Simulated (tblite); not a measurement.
# C9H16O3: the cost of one run

Programs: PySCF 2.14.0 with density-fitted response routines of our own, and tblite 0.8.0. All values are computed, except where a source is named. Atoms count from 0 throughout.

## 1. The starting structure

28 atoms, charge 0, multiplicity 1; geometry from: MMFF94s geometry.

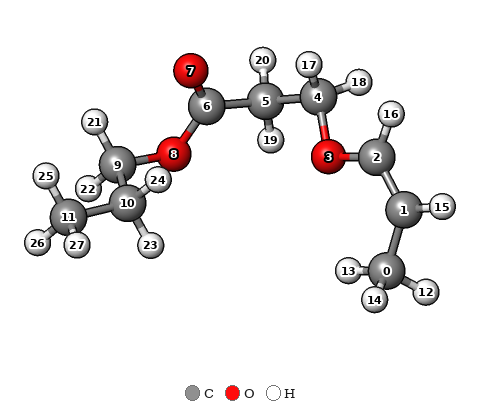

The starting geometry (carbon grey, oxygen red, hydrogen white), atoms numbered.

## 2. GFN2-xTB relaxation, conformer 1

What the job is given:

```
{"job": {"xc": "GFN2-xTB", "basis": "xTB", "kind": "relax"}, "charge": 0, "multiplicity": 1}
C     -3.431100     1.746000     0.511300
C     -2.886600     1.621400     1.881800
C     -1.936500     0.734400     2.269500
O     -1.376600    -0.142800     1.389500
C     -0.709200    -1.228800     2.073100
C     -0.163700    -2.175000     1.011200
C      1.061300    -1.568200     0.366300
O      2.037400    -1.153500     0.995500
O      0.943700    -1.585100    -0.984500
C      2.029200    -1.009800    -1.712700
C      1.838300     0.496800    -1.847300
C      2.945800     1.136100    -2.660100
H     -4.526400     1.585300     0.542800
H     -2.997400     1.035100    -0.195200
H     -3.257400     2.766900     0.134400
H     -3.281200     2.302400     2.649400
H     -1.570700     0.704000     3.284900
H      0.088600    -0.840900     2.708500
H     -1.434600    -1.762800     2.693200
H     -0.913300    -2.375900     0.256900
H      0.139800    -3.121000     1.464500
H      2.992900    -1.257400    -1.250100
H      2.034800    -1.465700    -2.696300
H      0.862900     0.698500    -2.310300
H      1.804900     0.963300    -0.848100
H      3.915800     0.974700    -2.187800
H      2.981900     0.729500    -3.674200
H      2.786500     2.219900    -2.737100
```

Launch:

```console
OMP_NUM_THREADS=1 python ens_run.py task.json out
```

One launch serves the whole session.

**Question.** How long does this first job take on 1 thread of Arm Neoverse V1, shared host?

About 3.6 s.
